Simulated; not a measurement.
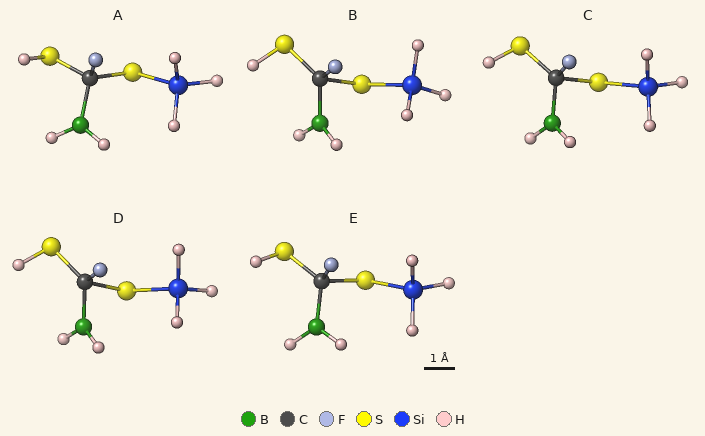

5 geometries from one relaxation of CH6BFS2Si, in shuffled order. The picture is a ball-and-stick view, seen face on.

The run was meant to prepare an end point of a later path (hydrogen shift) calculation, from a guessed geometry; whether the relaxed structure still is that end point isn't judged here.

Level of theory: RKS B3LYP-D4/def2-SVP. Set-up: no spin polarisation; force threshold 0.02 eV/Å; at most 50 steps.

Q: Order the frames from highest to lowest energy.

A: A, E, C, D, B. They are steps 0, 2, 4, 6, 13, at +21.6 kcal/mol, +8.36 kcal/mol, +2.57 kcal/mol, +0.64 kcal/mol relative to the last. The largest move after the best rigid fit is that of an H atom, 0.84 Å. By element the largest moves are H 0.84 Å, S 0.62 Å, F 0.43 Å, C 0.37 Å, B 0.29 Å, Si 0.07 Å. Near-neighbour distances that change, for instance: B–S 2.869 → 2.170 Å, B–C 1.657 → 1.557 Å, C–S 1.835 → 1.919 Å, H–S 1.435 → 1.354 Å. Bond angles that change, for instance: B–C–S 110.4° → 76.5°, B–C–S 109.1° → 124.2°, B–C–F 109.8° → 117.8°. Among other motions, torsion angles change about C–S by about 25°. The energy falls by 21.6 kcal/mol in 13 geometry steps. The largest force component goes from 2.5 to 0.018 eV/Å.

Cost: the B3LYP-D4/def2-SVP relaxation behind this (12 atoms in its input) needed 78 s of wall time on 2 threads of Intel Xeon Platinum 8259CL (Skylake/Cascade Lake), with a peak memory of 0.35 GiB. The command was `dft run input.yaml --threads 2 --pin off --max-ram 3072MiB --backend cpu --events-out ev --progress --plain --runs-dir out`. The host was shared, so the time is rough. The program was a development build.
